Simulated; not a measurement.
**Molecular dynamics of ZnO (part 1 of 2)**

ZnO (16 atoms in the cell), computed with DFT, r2SCAN, plane waves, PAW.

The structure was built on a prototype by a generator. The run did not end well. The geometry comes from this level: r2SCAN. It belongs to a series of runs on one base structure; here: NVT, Langevin thermostat at 2200 K.

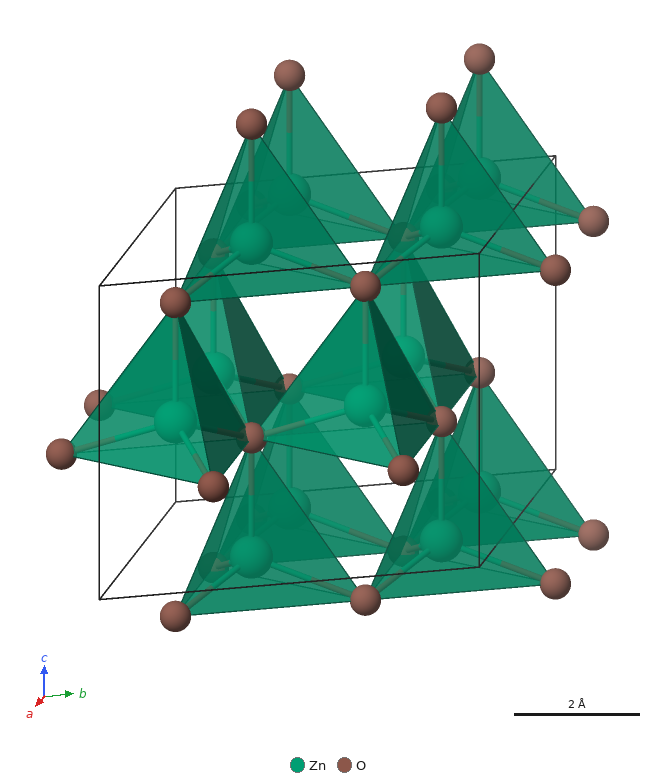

*The input geometry (polyhedral view of the cell of the calculation, seen slightly off an axis; polyhedra are completed across the faces of the cell). An atom can appear more than once, as a periodic image.*

## The input
```yaml
crystal:
  lattice:
    - [6.4706817281, 1.0e-10, 0.0]
    - [-3.2353408642, 5.6037747563, 0.0]
    - [0.0, 0.0, 5.2109518316]
  atoms:
    - { symbol: Zn, position: [0.1666666667, 0.3333333333, -0.0023477534] }
    - { symbol: Zn, position: [0.3333333333, 0.1666666667, 0.4976522466] }
    - { symbol: O, position: [0.1666666667, 0.3333333333, 0.3773477534] }
    - { symbol: O, position: [0.3333333333, 0.1666666667, 0.8773477534] }
    - { symbol: Zn, position: [0.1666666667, 0.8333333333, -0.0023477534] }
    - { symbol: Zn, position: [0.3333333333, 0.6666666667, 0.4976522466] }
    - { symbol: O, position: [0.1666666667, 0.8333333333, 0.3773477534] }
    - { symbol: O, position: [0.3333333333, 0.6666666667, 0.8773477534] }
    - { symbol: Zn, position: [0.6666666667, 0.3333333333, -0.0023477534] }
    - { symbol: Zn, position: [0.8333333333, 0.1666666667, 0.4976522466] }
    - { symbol: O, position: [0.6666666667, 0.3333333333, 0.3773477534] }
    - { symbol: O, position: [0.8333333333, 0.1666666667, 0.8773477534] }
    - { symbol: Zn, position: [0.6666666667, 0.8333333333, -0.0023477534] }
    - { symbol: Zn, position: [0.8333333333, 0.6666666667, 0.4976522466] }
    - { symbol: O, position: [0.6666666667, 0.8333333333, 0.3773477534] }
    - { symbol: O, position: [0.8333333333, 0.6666666667, 0.8773477534] }
kpoints:
  mp_grid: { grid: [3, 3, 4] }
hamiltonian:
  xc: r2scan
scf:
  occupations: { method: fermi_dirac, width: 0.19 }
md:
  ensemble: nvt_langevin
  temperature: 2200
  timestep: 2.0
  n_steps: 40
  initial_velocities: maxwell_boltzmann
  seed: 8722
```

Hardware: 4 threads of Arm Neoverse V1, 112 GiB of memory available, shared host.

Command:
```bash
dft run input.yaml --threads 4 --pin off --max-ram 3686MiB --backend cpu --events-out ev --progress --plain --runs-dir out
```

## Output
```
Warning: md: disabling space-group detection — thermal motion breaks the input geometry's symmetry, so no spatial operation reduces the k-mesh or symmetrises the density; time reversal is kept, so that k and −k are solved as one point where they differ and the mesh holds both, and exact exchange and, on two spinor components, a DFT+U term hold to it where the run has them: on two components no moment then forms, and a state that bears one, which a typed moment (crystal.atoms[].spin; refused beside efield: under a hybrid functional) reaches, can lie lower, under hf by electronvolts; crystal.symmetry.detect: false (a key that needs symmetry detection or time reversal refuses this as the deck is read) with time_reversal: false beside it drops time reversal too
band count auto-derived: 90 (N_el = 144.0; filled up to band 72; 88 by the electrons, moments and atoms)
Engine: dft, aarch64-unknown-linux-gnu
Pseudopotentials: kind: paw
Pseudopotential: Zn, paw, valence charge 12, recommended cutoff 500 eV (meta_gga), Zn.paw
Pseudopotential: O, paw, valence charge 6, recommended cutoff 500 eV (meta_gga), O.paw
Functional definition: r2SCAN
  parameter k0 = 0.174
  parameter k1 = 0.065
  parameter a1 = 4.9479
  exchange = r2scan_x(k0 = k0, k1 = k1, a1 = a1)
  correlation = r2scan_c
Crystal: 16 atoms, lattice volume = 188.950 Å³
Basis set: ecut = 500 eV, 4789 PW (Γ), exchange–correlation on 192×192×160 points (64 copies of the dense FFT grid, shifted against one another)
Bands: 90, of which v1, the nominal top of the filled ones, is band 72 counted from 1 (71 counted from 0)
Symmetry: 1 space group operations
k-points: 19 of 36 (time reversal used)
Non-local potential: Zn, projectors of the file, l = 0: 2, l = 1: 2, l = 2: 3, l = 3: 1
Non-local potential: O, projectors of the file, l = 0: 2, l = 1: 2, l = 2: 1
PAW form: soft (Blöchl's): semilocal exchange-correlation on the pseudo side does not see the compensation charge
PAW frozen core: Zn, regenerated for the run's functional (the file was generated under x = pbe(κ = 0.804, μ = 0.2195149727645171), c = pbe(β = 0.06672455060314922))
PAW frozen core: O, regenerated for the run's functional (the file was generated under x = pbe(κ = 0.804, μ = 0.2195149727645171), c = pbe(β = 0.06672455060314922))
PAW one-centre angular grid: Zn, 590 points (default); XC on 261 of its mesh's 2673 points in the sphere
PAW one-centre angular grid: O, 302 points (default); XC on 160 Gauss nodes
Initial density: superposition of atomic densities (neutral atoms: chi_scale 0, normalization atom), corrected by the library's trained network
Initial wavefunctions: pseudopotential atomic-orbital guess
Functional: x = r2scan, c = r2scan; τ floored in thin density (d = 2e-4 eV/Å³)
SCF iter   1: F=—  HF=-31159.325807 eV  |F-HF|=—  |Δ(HF+E_count)|=         —  Δρ=2.03e-2  dr2=3.79e-1  dr2_τ=4.02e-1  ethr=1.77e-3  ⟨swp⟩=5.6  Hψ=6272  notcnv=0  defer=12
preconditioner: auto → Resta (q_TF=auto, 2.608 Å⁻¹)  ε∞=6.3  [insulator: Δε(μ)=1.381 eV  Ē_g=14.056 eV  σ=0.190 eV  W_gap=0.90  n_scr=58 (ndim 8)  ℏωp=32.4 eV  f_vac=0.033  D(μ)=0.05/eV (n_scr^D=0)  ε∞_Penn≈6.3]
SCF iter   2: F=—  HF=-31159.423209 eV  |F-HF|=—  |Δ(HF+E_count)|=   9.74e-2  Δρ=4.91e-3  dr2=3.68e-2  dr2_τ=2.73e-3  ethr=2.63e-4  ⟨swp⟩=2.0  Hψ=3352  notcnv=0  defer=182
SCF iter   3: F=—  HF=-31159.412901 eV  |F-HF|=—  |Δ(HF+E_count)|=   1.03e-2  Δρ=4.76e-3  dr2=2.14e-2  dr2_τ=8.35e-4  ethr=2.55e-5  ⟨swp⟩=2.0  Hψ=2744  notcnv=0  defer=182
SCF iter   4: F=—  HF=-31159.408211 eV  |F-HF|=—  |Δ(HF+E_count)|=   4.69e-3  Δρ=5.39e-4  dr2=4.35e-4  dr2_τ=1.07e-4  ethr=1.49e-5  ⟨swp⟩=2.1  Hψ=2732  notcnv=0  defer=182
SCF iter   5: F=—  HF=-31159.408515 eV  |F-HF|=—  |Δ(HF+E_count)|=   3.04e-4  Δρ=2.90e-4  dr2=9.14e-5  dr2_τ=7.94e-6  ethr=3.02e-7  ⟨swp⟩=2.2  Hψ=2447  notcnv=0  defer=182
SCF iter   6: F=—  HF=-31159.408584 eV  |F-HF|=—  |Δ(HF+E_count)|=   6.86e-5  Δρ=4.50e-5  dr2=4.41e-6  dr2_τ=6.93e-8  ethr=6.35e-8  ⟨swp⟩=2.0  Hψ=2645  notcnv=0  defer=182
SCF iter   7: F=—  HF=-31159.408686 eV  |F-HF|=—  |Δ(HF+E_count)|=   1.02e-4  Δρ=1.69e-5  dr2=4.55e-7  dr2_τ=3.12e-8  ethr=3.06e-9  ⟨swp⟩=2.0  Hψ=2776  notcnv=0  defer=182
SCF iter   8: F=—  HF=-31159.408686 eV  |F-HF|=—  |Δ(HF+E_count)|=   1.02e-7  Δρ=1.14e-5  dr2=2.17e-7  dr2_τ=1.63e-8  ethr=3.16e-10  ⟨swp⟩=2.0  Hψ=2897  notcnv=0  defer=182
SCF iter   9: F=—  HF=-31159.408686 eV  |F-HF|=—  |Δ(HF+E_count)|=   5.02e-8  Δρ=5.94e-6  dr2=6.20e-8  dr2_τ=2.16e-9  ethr=1.51e-10  ⟨swp⟩=2.0  Hψ=2572  notcnv=0  defer=182
SCF iter  10: F=-31159.408686 eV  HF=-31159.408686 eV  |F-HF|=1.82e-9  |Δ(HF+E_count)|=   1.44e-8  Δρ=1.39e-6  dr2=3.10e-9  dr2_τ=1.51e-10  ethr=1.11e-11  ⟨swp⟩=2.9  Hψ=6540  notcnv=0
SCF 1 converged in 10 iterations: F = -31159.408686 eV  dr2 = 3.10e-9
  greatest PAW one-centre occupation: 0.987 electrons in one spin orbital (limit 2), on the Zn atom at site 12 (counted from 0), in its partial waves of l = 2
md step     0: t =     0.00 fs  T =  2062.5 K  F+E_penalty+E_count = -31159.40868599 eV  E_kin = 4.265580 eV  (10 SCF iters)
Initial density: handed on by an earlier stage of this run
Initial wavefunctions: those handed on with the density
iter 1 solved again at ethr=1.89e-5 eV; its pass at ethr=3.10e-3 eV (dr2=2.73e-2 eV) is discarded
SCF iter   1: F=—  HF=-31159.289710 eV  |F-HF|=—  |Δ(HF+E_count)|=         —  Δρ=5.84e-3  dr2=3.02e-2  dr2_τ=4.35e-1  ethr=1.89e-5  ⟨swp⟩=2.7  Hψ=8607  notcnv=0
preconditioner: auto → Resta (q_TF=auto, 2.608 Å⁻¹)  ε∞=6.5  [insulator: Δε(μ)=1.218 eV  Ē_g=13.833 eV  σ=0.190 eV  W_gap=0.85  n_scr=58 (ndim 8)  ℏωp=32.4 eV  f_vac=0.037  D(μ)=0.08/eV (n_scr^D=0)  ε∞_Penn≈6.5]
SCF iter   2: F=—  HF=-31159.325252 eV  |F-HF|=—  |Δ(HF+E_count)|=   3.55e-2  Δρ=2.65e-3  dr2=5.92e-3  dr2_τ=4.21e-4  ethr=1.89e-5  ⟨swp⟩=2.0  Hψ=3083  notcnv=0
SCF iter   3: F=—  HF=-31159.325266 eV  |F-HF|=—  |Δ(HF+E_count)|=   1.36e-5  Δρ=7.73e-4  dr2=8.91e-4  dr2_τ=1.03e-4  ethr=4.11e-6  ⟨swp⟩=2.0  Hψ=2921  notcnv=0
SCF iter   4: F=—  HF=-31159.325274 eV  |F-HF|=—  |Δ(HF+E_count)|=   8.38e-6  Δρ=3.01e-4  dr2=1.52e-4  dr2_τ=9.85e-6  ethr=6.19e-7  ⟨swp⟩=2.0  Hψ=2936  notcnv=0
SCF iter   5: F=—  HF=-31159.325349 eV  |F-HF|=—  |Δ(HF+E_count)|=   7.45e-5  Δρ=1.35e-4  dr2=3.76e-5  dr2_τ=1.36e-6  ethr=1.05e-7  ⟨swp⟩=2.0  Hψ=2922  notcnv=0
SCF iter   6: F=—  HF=-31159.325345 eV  |F-HF|=—  |Δ(HF+E_count)|=   3.10e-6  Δρ=7.75e-5  dr2=9.32e-6  dr2_τ=1.19e-6  ethr=2.61e-8  ⟨swp⟩=2.0  Hψ=2990  notcnv=0
SCF iter   7: F=—  HF=-31159.325434 eV  |F-HF|=—  |Δ(HF+E_count)|=   8.85e-5  Δρ=2.10e-5  dr2=8.56e-7  dr2_τ=5.13e-8  ethr=6.47e-9  ⟨swp⟩=2.0  Hψ=2980  notcnv=0
SCF iter   8: F=—  HF=-31159.325434 eV  |F-HF|=—  |Δ(HF+E_count)|=   4.70e-7  Δρ=1.05e-5  dr2=1.81e-7  dr2_τ=2.16e-8  ethr=5.94e-10  ⟨swp⟩=2.0  Hψ=3071  notcnv=0
SCF iter   9: F=—  HF=-31159.325434 eV  |F-HF|=—  |Δ(HF+E_count)|=   2.93e-8  Δρ=2.95e-6  dr2=2.19e-8  dr2_τ=1.19e-9  ethr=1.25e-10  ⟨swp⟩=2.0  Hψ=3073  notcnv=0
SCF iter  10: F=-31159.325434 eV  HF=-31159.325434 eV  |F-HF|=3.79e-9  |Δ(HF+E_count)|=  9.60e-10  Δρ=1.52e-6  dr2=3.94e-9  dr2_τ=1.90e-10  ethr=1.11e-11  ⟨swp⟩=4.2  Hψ=5765  notcnv=0
SCF 2 converged in 10 iterations: F = -31159.325434 eV  dr2 = 3.94e-9
  greatest PAW one-centre occupation: 0.987 electrons in one spin orbital (limit 2), on the Zn atom at site 1 (counted from 0), in its partial waves of l = 2
md step     1: t =     2.00 fs  T =  2226.7 K  F+E_penalty+E_count = -31159.32543439 eV  E_kin = 4.605202 eV  (10 SCF iters)
[... from here on the SCF iterations and repeated set-up lines of each step are left out, up to the last step ...]
SCF 3 converged in 10 iterations: F = -31159.072652 eV  dr2 = 5.68e-9
md step     2: t =     4.00 fs  T =  2086.5 K  F+E_penalty+E_count = -31159.07265150 eV  E_kin = 4.315198 eV  (10 SCF iters)
SCF 4 converged in 10 iterations: F = -31158.685434 eV  dr2 = 5.52e-9
md step     3: t =     6.00 fs  T =  1855.8 K  F+E_penalty+E_count = -31158.68543353 eV  E_kin = 3.838064 eV  (10 SCF iters)
SCF 5 converged in 10 iterations: F = -31158.216645 eV  dr2 = 6.58e-9
md step     4: t =     8.00 fs  T =  1599.1 K  F+E_penalty+E_count = -31158.21664487 eV  E_kin = 3.307244 eV  (10 SCF iters)
SCF 6 converged in 8 iterations: F = -31157.747489 eV  dr2 = 4.19e-9
md step     5: t =    10.00 fs  T =  1353.2 K  F+E_penalty+E_count = -31157.74748855 eV  E_kin = 2.798602 eV  (8 SCF iters)
SCF 7 converged in 8 iterations: F = -31157.347899 eV  dr2 = 5.09e-9
md step     6: t =    12.00 fs  T =  1231.4 K  F+E_penalty+E_count = -31157.34789850 eV  E_kin = 2.546753 eV  (8 SCF iters)
SCF 8 converged in 7 iterations: F = -31157.033718 eV  dr2 = 1.54e-8
md step     7: t =    14.00 fs  T =  1058.1 K  F+E_penalty+E_count = -31157.03371832 eV  E_kin = 2.188264 eV  (7 SCF iters)
SCF 9 converged in 7 iterations: F = -31156.851727 eV  dr2 = 1.19e-8
md step     8: t =    16.00 fs  T =   872.5 K  F+E_penalty+E_count = -31156.85172740 eV  E_kin = 1.804414 eV  (7 SCF iters)
SCF 10 converged in 7 iterations: F = -31156.830419 eV  dr2 = 1.48e-8
md step     9: t =    18.00 fs  T =   782.6 K  F+E_penalty+E_count = -31156.83041878 eV  E_kin = 1.618624 eV  (7 SCF iters)
SCF 11 converged in 9 iterations: F = -31156.921622 eV  dr2 = 8.62e-9
md step    10: t =    20.00 fs  T =   987.7 K  F+E_penalty+E_count = -31156.92162191 eV  E_kin = 2.042757 eV  (9 SCF iters)
SCF 12 converged in 8 iterations: F = -31157.081879 eV  dr2 = 6.77e-9
md step    11: t =    22.00 fs  T =  1127.3 K  F+E_penalty+E_count = -31157.08187854 eV  E_kin = 2.331371 eV  (8 SCF iters)
SCF 13 converged in 8 iterations: F = -31157.262167 eV  dr2 = 5.46e-9
md step    12: t =    24.00 fs  T =  1158.5 K  F+E_penalty+E_count = -31157.26216697 eV  E_kin = 2.395929 eV  (8 SCF iters)
SCF 14 converged in 7 iterations: F = -31157.411632 eV  dr2 = 8.18e-9
md step    13: t =    26.00 fs  T =  1252.5 K  F+E_penalty+E_count = -31157.41163151 eV  E_kin = 2.590323 eV  (7 SCF iters)
SCF 15 converged in 8 iterations: F = -31157.484520 eV  dr2 = 6.83e-9
md step    14: t =    28.00 fs  T =  1182.3 K  F+E_penalty+E_count = -31157.48452030 eV  E_kin = 2.445262 eV  (8 SCF iters)
SCF 16 converged in 7 iterations: F = -31157.464326 eV  dr2 = 1.24e-8
md step    15: t =    30.00 fs  T =  1296.0 K  F+E_penalty+E_count = -31157.46432564 eV  E_kin = 2.680353 eV  (7 SCF iters)
SCF 17 converged in 7 iterations: F = -31157.343442 eV  dr2 = 1.46e-8
md step    16: t =    32.00 fs  T =  1226.3 K  F+E_penalty+E_count = -31157.34344241 eV  E_kin = 2.536118 eV  (7 SCF iters)
SCF 18 converged in 7 iterations: F = -31157.132176 eV  dr2 = 1.24e-8
md step    17: t =    34.00 fs  T =  1265.1 K  F+E_penalty+E_count = -31157.13217618 eV  E_kin = 2.616461 eV  (7 SCF iters)
SCF 19 converged in 8 iterations: F = -31156.877675 eV  dr2 = 4.69e-9
md step    18: t =    36.00 fs  T =  1146.7 K  F+E_penalty+E_count = -31156.87767458 eV  E_kin = 2.371588 eV  (8 SCF iters)
SCF 20 converged in 7 iterations: F = -31156.627586 eV  dr2 = 1.57e-8
md step    19: t =    38.00 fs  T =  1176.0 K  F+E_penalty+E_count = -31156.62758555 eV  E_kin = 2.432092 eV  (7 SCF iters)
iter 1 solved again at ethr=1.19e-5 eV; its pass at ethr=3.10e-3 eV (dr2=1.71e-2 eV) is discarded
SCF iter   1: F=—  HF=-31156.399576 eV  |F-HF|=—  |Δ(HF+E_count)|=         —  Δρ=4.48e-3  dr2=1.73e-2  dr2_τ=2.57e-1  ethr=1.19e-5  ⟨swp⟩=3.0  Hψ=6989  notcnv=0
preconditioner: auto → Resta (q_TF=auto, 2.608 Å⁻¹)  ε∞=6.6  [insulator: Δε(μ)=1.134 eV  Ē_g=13.724 eV  σ=0.190 eV  W_gap=0.81  n_scr=58 (ndim 8)  ℏωp=32.4 eV  f_vac=0.038  D(μ)=0.10/eV (n_scr^D=0)  ε∞_Penn≈6.6]
SCF iter   2: F=—  HF=-31156.416481 eV  |F-HF|=—  |Δ(HF+E_count)|=   1.69e-2  Δρ=2.00e-3  dr2=3.43e-3  dr2_τ=2.88e-4  ethr=1.19e-5  ⟨swp⟩=2.0  Hψ=3083  notcnv=0
SCF iter   3: F=—  HF=-31156.416417 eV  |F-HF|=—  |Δ(HF+E_count)|=   6.40e-5  Δρ=6.47e-4  dr2=6.56e-4  dr2_τ=8.14e-5  ethr=2.38e-6  ⟨swp⟩=2.1  Hψ=2961  notcnv=0
SCF iter   4: F=—  HF=-31156.416434 eV  |F-HF|=—  |Δ(HF+E_count)|=   1.71e-5  Δρ=2.41e-4  dr2=9.45e-5  dr2_τ=7.54e-6  ethr=4.55e-7  ⟨swp⟩=2.0  Hψ=2964  notcnv=0
SCF iter   5: F=—  HF=-31156.416483 eV  |F-HF|=—  |Δ(HF+E_count)|=   4.97e-5  Δρ=1.02e-4  dr2=1.96e-5  dr2_τ=6.75e-7  ethr=6.56e-8  ⟨swp⟩=2.0  Hψ=2962  notcnv=0
SCF iter   6: F=—  HF=-31156.416482 eV  |F-HF|=—  |Δ(HF+E_count)|=   1.58e-6  Δρ=6.40e-5  dr2=6.08e-6  dr2_τ=5.98e-7  ethr=1.36e-8  ⟨swp⟩=2.0  Hψ=3049  notcnv=0
SCF iter   7: F=—  HF=-31156.416572 eV  |F-HF|=—  |Δ(HF+E_count)|=   8.99e-5  Δρ=1.71e-5  dr2=5.48e-7  dr2_τ=2.96e-8  ethr=4.22e-9  ⟨swp⟩=2.0  Hψ=2964  notcnv=0
SCF iter   8: F=—  HF=-31156.416572 eV  |F-HF|=—  |Δ(HF+E_count)|=   2.87e-7  Δρ=9.75e-6  dr2=1.57e-7  dr2_τ=1.90e-8  ethr=3.80e-10  ⟨swp⟩=2.0  Hψ=3003  notcnv=0
SCF iter   9: F=—  HF=-31156.416572 eV  |F-HF|=—  |Δ(HF+E_count)|=   2.73e-8  Δρ=2.67e-6  dr2=1.66e-8  dr2_τ=8.96e-10  ethr=1.09e-10  ⟨swp⟩=2.0  Hψ=3059  notcnv=0
SCF iter  10: F=-31156.416572 eV  HF=-31156.416572 eV  |F-HF|=3.13e-9  |Δ(HF+E_count)|=  2.62e-10  Δρ=1.48e-6  dr2=3.32e-9  dr2_τ=2.10e-10  ethr=1.11e-11  ⟨swp⟩=4.0  Hψ=5772  notcnv=0
SCF 21 converged in 10 iterations: F = -31156.416572 eV  dr2 = 3.32e-9
md step    20: t =    40.00 fs  T =  1184.8 K  F+E_penalty+E_count = -31156.41657199 eV  E_kin = 2.450268 eV  (10 SCF iters)
SCF iter   1: F=—  HF=-31156.335397 eV  |F-HF|=—  |Δ(HF+E_count)|=         —  Δρ=1.08e-3  dr2=9.63e-4  dr2_τ=1.21e-2  ethr=4.43e-6  ⟨swp⟩=5.9  Hψ=5634  notcnv=0  defer=131
preconditioner: auto → Resta (q_TF=auto, 2.608 Å⁻¹)  ε∞=6.6  [insulator: Δε(μ)=1.140 eV  Ē_g=13.737 eV  σ=0.190 eV  W_gap=0.81  n_scr=58 (ndim 8)  ℏωp=32.4 eV  f_vac=0.038  D(μ)=0.10/eV (n_scr^D=0)  ε∞_Penn≈6.6]
SCF iter   2: F=—  HF=-31156.336438 eV  |F-HF|=—  |Δ(HF+E_count)|=   1.04e-3  Δρ=4.87e-4  dr2=1.65e-4  dr2_τ=1.47e-5  ethr=6.69e-7  ⟨swp⟩=2.0  Hψ=3354  notcnv=0  defer=131
SCF iter   3: F=—  HF=-31156.336443 eV  |F-HF|=—  |Δ(HF+E_count)|=   5.74e-6  Δρ=1.29e-4  dr2=1.85e-5  dr2_τ=2.91e-6  ethr=1.15e-7  ⟨swp⟩=2.1  Hψ=2762  notcnv=0  defer=131
SCF iter   4: F=—  HF=-31156.336447 eV  |F-HF|=—  |Δ(HF+E_count)|=   3.38e-6  Δρ=4.74e-5  dr2=3.19e-6  dr2_τ=2.93e-7  ethr=1.28e-8  ⟨swp⟩=2.0  Hψ=2867  notcnv=0  defer=131
```

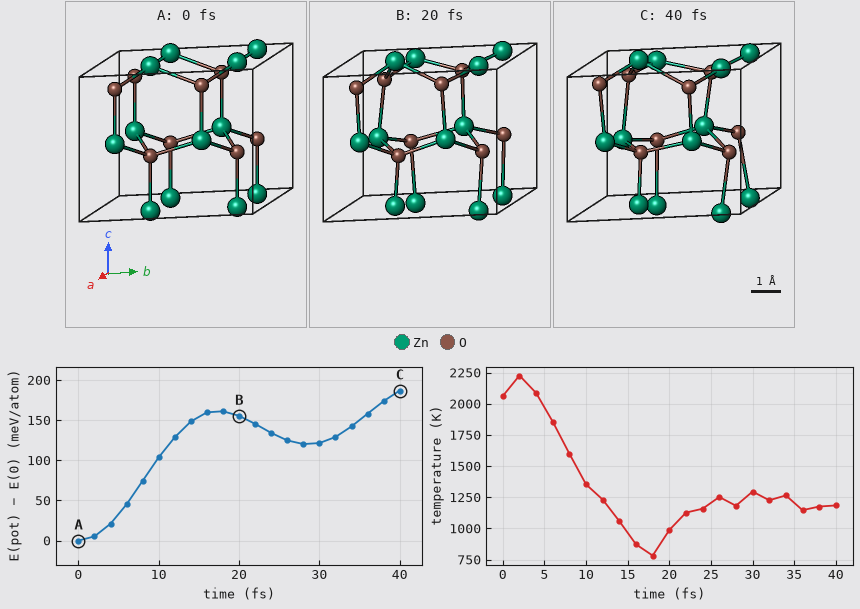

*Frames of the molecular dynamics (ball-and-stick, simulation cell, seen slightly off an axis) above the curves, on which the letters mark them.*

The trajectory kept here has 21 frames over 40 fs. The temperature starts at 2062 K, ranges from 783 to 2227 K and averages 1182 K over the second half. The potential energy ends 187.0 meV/atom above its first value. With the common drift removed, the root-mean-square displacement is 0.24 Å.

```
Step cancelled. What follows is not a result of the run: it is the report of the last solve that finished, which converged after 10 SCF iterations.
Free energy (F): -31156.416572 eV
Harris-Foulkes:  -31156.416572 eV  (|F-HF|=3.13e-9)
Internal energy: -31156.397303 eV  (E = F + TS)
E sigma→0 (E₀):  -31156.406937 eV
Entropy (-TS):   -0.019269 eV (-1.204 meV/atom)
Fermi energy:    7.888826 eV
--- Per-component energies (eV) ---
  E_band       = 184.687466
  E_kinetic    = 2453.452696
  E_local      = -16143.304443  (includes V_loc(G=0)·N_el)
  E_nonlocal   = 5366.199023
  E_hartree    = 6662.336501
  E_xc         = -1572.389081
  E_vxc        = -1264.909241  (∫ρ·V_xc dr)
  E_paw        = -16110.585771  (= ΣΔE_a)
  E_vpaw       = -3628.197141  (= ΣTr[D̂ρ^β])
  E_aug_tail   = 0.007687  (compensation charges beyond the density's cutoff)
  E_vtau       = 76.766992  (kinetic-family band-sum trace: ∫τ·v_τ [+ j·A + Jᵃ·Aᵃ] dr)
  E_ewald      = -11810.397437
  E_core_change = -1.716477  (= ΣΔE_core)
  E_smearing   = -0.019269  (= −TS)
  E_closure    = 0.000000  (closes the sum)
  Σ components = -31156.416572   (vs F -31156.416572, Δ=0.00e0)
```

Cost: the r2SCAN dynamics run behind this (16 atoms in its input) was stopped at its time limit after 7.6 min of wall time on 4 threads of Arm Neoverse V1. The machine was shared with other jobs. The program was a development build.
